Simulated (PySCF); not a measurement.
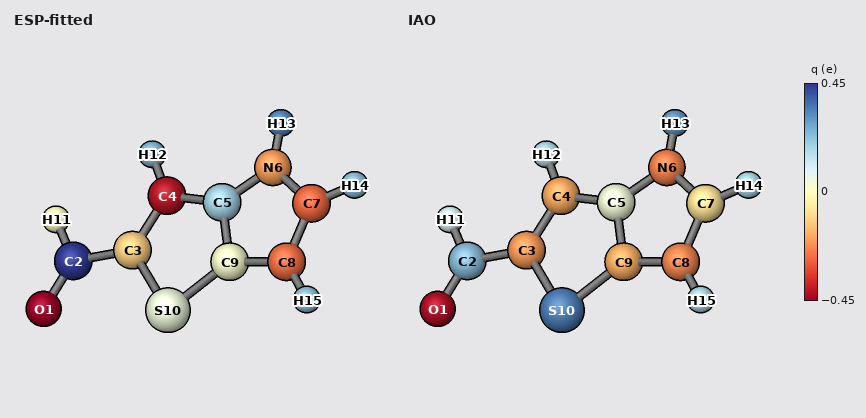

Atomic charges of one calculation by 2 schemes, on one colour scale. Computed geometry: GFN2-xTB optimisation. No frequency run is at hand to confirm it as a minimum. Computed with PBE0/pcSseg-1 (PySCF 2.14.0).

**On which atom do the schemes disagree most?**

On S10 (from 0.05 to 0.34 e).

List the charges (e), one line for each set of equivalent atoms.

```
atom  ESP-fitted    IAO
  O1       −0.45  −0.42
  C2        0.44   0.24
  C3       −0.12  −0.20
  C4       −0.41  −0.18
  C5        0.19   0.04
  N6       −0.20  −0.24
  C7       −0.27  −0.08
  C8       −0.26  −0.23
  C9        0.02  −0.17
 S10        0.05   0.34
 H11        0.00   0.10
 H12        0.24   0.17
 H13        0.32   0.30
 H14        0.22   0.17
 H15        0.22   0.17
```

Run time: the PBE0/pcSseg-1 NMR shielding run behind this (15 atoms in its input) took 36 s of wall time on one thread (processor not recorded).
